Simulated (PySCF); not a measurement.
# NMR shielding calculation of C$_{2}$H$_{2}$Cl$_{3}$F

System: C$_{2}$H$_{2}$Cl$_{3}$F (1-fluoro-1,2,2-trichloroethane).
Method: GIAO PBE0/MINI NMR shielding, non-relativistic, gas phase (PySCF 2.14.0).

The geometry comes from this level: GFN2-xTB. It belongs to a series of runs on one base structure; here: PBE0/MINI; conv 1e-11. Figures and captions count atoms from 1; the log counts them from 0 in places.

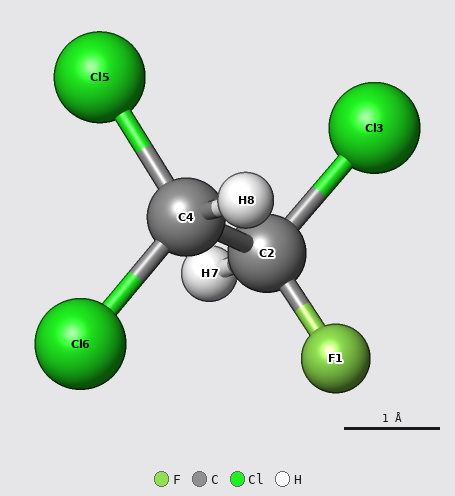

Figure 1. The structure (ball-and-stick view, seen at a tilt; atoms are numbered from 1 in the order of the input). Bond lengths as drawn: C–C 1.52 Å, C–Cl 1.77 to 1.78 Å, C–F 1.35 Å and C–H 1.09 to 1.10 Å.

### Input
```
{"job": {"kind": "nmr", "xc": "PBE0", "basis": "MINI", "pop": false, "scf": {"conv": 1e-11}}, "charge": 0, "multiplicity": 1}
F     -1.145460    -1.283853    -0.530658
C     -0.758191    -0.133078     0.068099
Cl    -1.624790     1.214188    -0.707994
C      0.744092     0.053473    -0.108046
Cl     1.241933     1.578768     0.635547
Cl     1.589499    -1.307286     0.662348
H     -1.054182    -0.183366     1.122372
H      1.016155     0.070566    -1.166233
```

The first line tells a small driver script what to run in PySCF; the rest is the geometry in Å.

Hardware: 1 CPU thread, shared host.

Launched with:
```bash
OMP_NUM_THREADS=1 python <driver script> task.json out
```

### Output
```
final grid: 80008 points
cycle   1  E = -1549.0722841481  dE =  1.396e-01  |g| = 6.031e-01  |ddm| = 4.402e+00
cycle   2  E = -1548.9715593979  dE =  1.007e-01  |g| = 8.659e-01  |ddm| = 2.547e+00
cycle   3  E = -1549.2109872088  dE = -2.394e-01  |g| = 3.424e-02  |ddm| = 1.480e+00
cycle   4  E = -1549.2112303391  dE = -2.431e-04  |g| = 2.150e-02  |ddm| = 9.117e-02
cycle   5  E = -1549.2113872270  dE = -1.569e-04  |g| = 7.254e-04  |ddm| = 3.857e-02
cycle   6  E = -1549.2113874498  dE = -2.228e-07  |g| = 3.594e-04  |ddm| = 2.914e-03
cycle   7  E = -1549.2113875121  dE = -6.233e-08  |g| = 3.085e-05  |ddm| = 9.649e-04
cycle   8  E = -1549.2113875127  dE = -5.352e-10  |g| = 5.196e-06  |ddm| = 1.108e-04
cycle   9  E = -1549.2113875127  dE = -1.842e-11  |g| = 1.001e-06  |ddm| = 1.871e-05
cycle  10  E = -1549.2113875127  dE =  3.411e-12  |g| = 7.221e-08  |ddm| = 3.810e-06
converged SCF energy = -1549.2113875127

GIAO shielding tensors (ppm)
atom      isotropic    diamagn.    paramagn.     s11        s22        s33       span
  0 F      383.954     456.529     -72.575    277.097    392.843    481.922    204.825
  1 C      138.230     237.479     -99.250     98.831    146.052    169.806     70.975
  2 Cl     778.666    1139.392    -360.726    561.272    734.523   1040.202    478.930
  3 C      157.596     236.043     -78.447    118.323    171.705    182.760     64.437
  4 Cl     773.740    1139.249    -365.509    531.109    769.239   1020.871    489.761
  5 Cl     761.503    1139.311    -377.807    572.212    698.490   1013.807    441.595
  6 H       25.446      23.530       1.916     22.233     24.171     29.935      7.702
  7 H       26.151      23.664       2.487     22.671     24.240     31.540      8.869
```

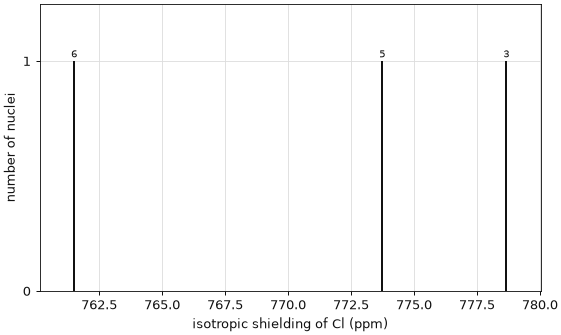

Figure 2. Isotropic shieldings of the chlorine nuclei in this fixed geometry, labelled by atom number; shielding grows to the right, so chemical shift grows to the left. The least shielded is Cl6 (761.5 ppm), the most shielded Cl3 (778.7 ppm).

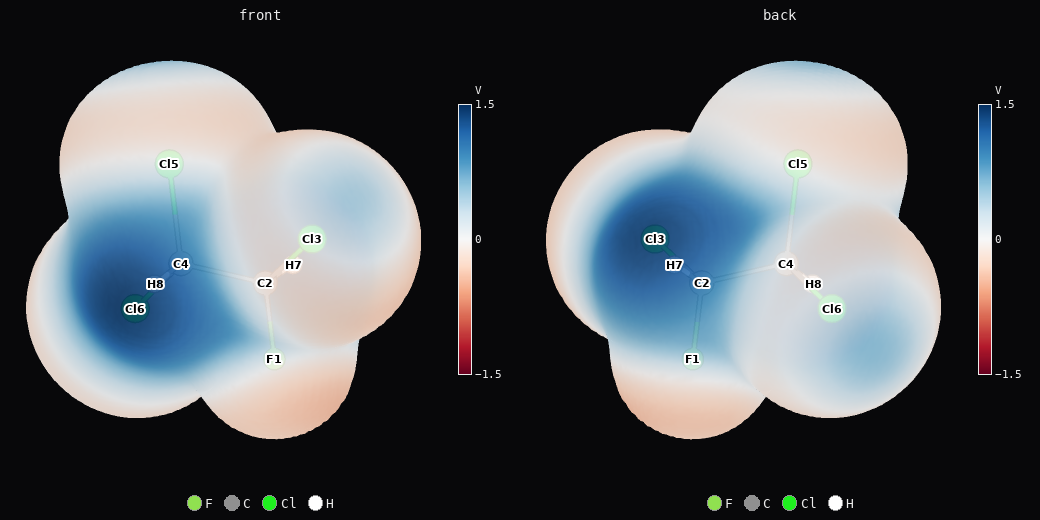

Figure 3. The electrostatic potential painted on the density surface at 0.002 e/bohr³, seen at a tilt and from behind; the colour scale runs from red (negative) to blue (positive).

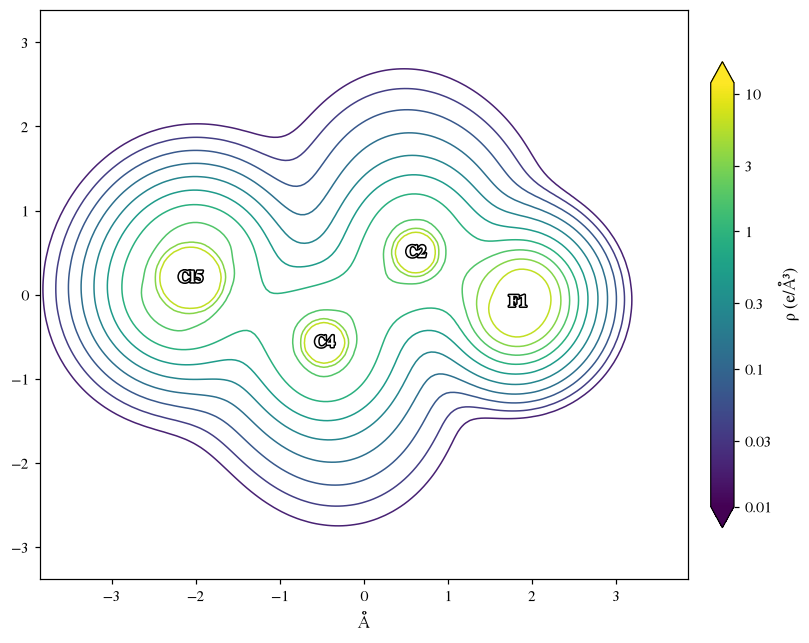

Figure 4. Total electron density on the plane of atoms C2, C4 and Cl5. The section cuts through F, C and Cl sites. C–F (1.35 Å): ρ at the midpoint is about 1.8 e/Å³, with its minimum of 1.5 e/Å³ about 0.5 Å from C.

### Summary

```json
{"quantity": "outcome", "value": "converged"}
{"quantity": "total energy", "value": "−1549.211388 hartree"}
{"quantity": "HOMO", "value": "−9.50 eV"}
{"quantity": "LUMO", "value": "−1.13 eV"}
{"quantity": "dipole moment", "value": "0.20 D"}
{"quantity": "isotropic shielding, F", "value": "384.0 ppm"}
{"quantity": "isotropic shielding, C", "value": "138.2 to 157.6 ppm"}
{"quantity": "isotropic shielding, Cl", "value": "761.5 to 778.7 ppm"}
{"quantity": "isotropic shielding, H", "value": "25.4 to 26.2 ppm"}
{"quantity": "wall time", "value": "4.8 s"}
{"quantity": "peak memory", "value": "0.31 GiB"}
```

Settings chosen away from the usual ones: PBE0/MINI; conv 1e-11.

Hardware used: one thread of Arm Neoverse V2. The machine was shared with other jobs.
